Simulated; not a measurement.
# Cl$_{3}$GeHO (SMILES [OH][Ge]([Cl])([Cl])[Cl]): what the fields show

```json
{"atom": "O", "x (Å)": "-0.9553", "y (Å)": "0.5263", "z (Å)": "0.9489"}
{"atom": "Ge", "x (Å)": "0.2194", "y (Å)": "0.0420", "z (Å)": "-0.2490"}
{"atom": "Cl", "x (Å)": "1.8827", "y (Å)": "-0.9138", "z (Å)": "0.6634"}
{"atom": "Cl", "x (Å)": "-0.6349", "y (Å)": "-1.3130", "z (Å)": "-1.6442"}
{"atom": "Cl", "x (Å)": "0.8298", "y (Å)": "1.8100", "z (Å)": "-1.2211"}
{"atom": "H", "x (Å)": "-1.2997", "y (Å)": "-0.2155", "z (Å)": "1.4559"}
```

Geometry: PBE0-D4/def2-TZVP.

All numbers below come from RKS PBE0-D4/def2-TZVPP.

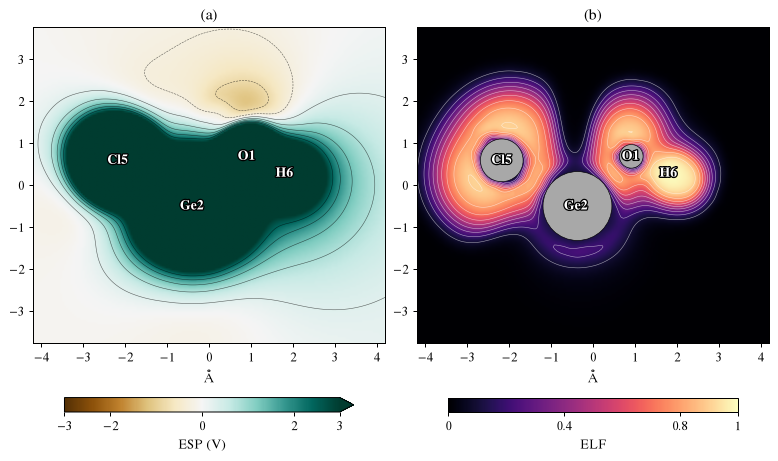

Figure 1. (a) electrostatic potential; (b) electron localisation function on the plane of atoms Ge2, O1 and H6. Grey discs cover the atomic cores in the ELF map.

### Read the bonding off the picture.

- The plane passes through O, Ge, Cl and H nuclei.
- Ge–O (1.75 Å): the ELF peaks at about 0.85 in the valence shell of O, 0.6 Å from its nucleus, and is about 0.35 at the midpoint.
- Ge–Cl (2.11 Å): the ELF peaks at about 0.80 in the valence shell of Cl, 0.9 Å from its nucleus, and is about 0.70 at the midpoint.
- O–H (0.96 Å): the ELF climbs to about 1 towards the hydrogen, as it does in any bond to H; an ordinary covalent bond to hydrogen.
- The ELF also peaks beside Cl5 and O1, away from the bonds: lone-pair regions.
- In this plane, outside the dense part of the molecule, the potential is most negative (−1.1 V) near O1.

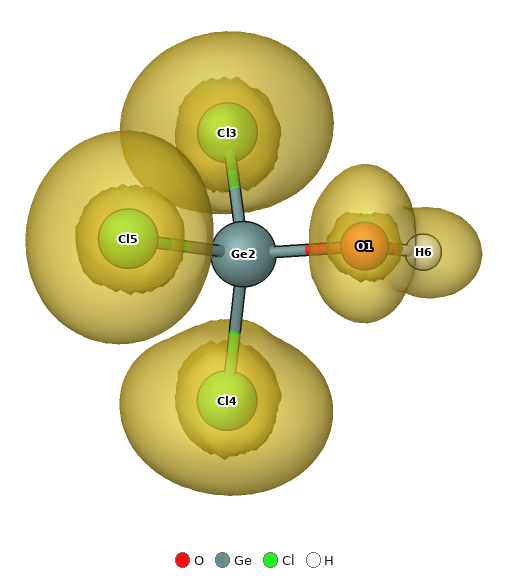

Figure 2. Isosurface of the ELF at 0.75 (yellow), seen from one side. Only the valence region is drawn (cores and ρ < 0.01 e/Å³ removed).

### Describe the localisation domains.

The surface consists of three regions on Cl in which the atom's valence shell and bonds are merged and one joined region spread over several atoms (H, O), in which their bonds and any lone pairs are merged.

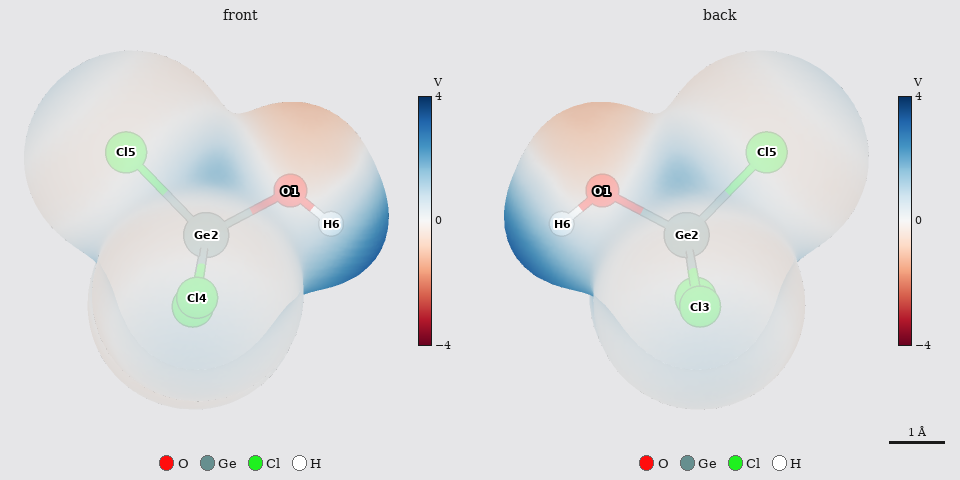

Figure 3. The molecular electrostatic potential painted on the density surface at 0.002 e/bohr³, seen from the front and from behind; the colour scale runs from red (negative) to blue (positive).

### Describe the electrostatic potential map.

The most negative region (about −1.0 V) lies over O1, the most positive (about +3.0 V) over H6. Cl3 shows a σ-hole: about +0.5 V at the tip opposite its bond, against about −0.1 V on its flanks. Cl4 shows a σ-hole: about +0.5 V at the tip opposite its bond, against about −0.1 V on its flanks. Cl5 shows a σ-hole: about +0.5 V at the tip opposite its bond, against about −0.1 V on its flanks.

Time and hardware: the PBE0-D4/def2-TZVPP single point behind this (6 atoms in its input) took 3.9 s of wall time on 4 threads of Arm Neoverse V1. Command: `dft run in.yaml --threads 4 --pin off --events-out ev --progress --plain --max-ram 10444MiB`. The host was shared, and the program was a development build.
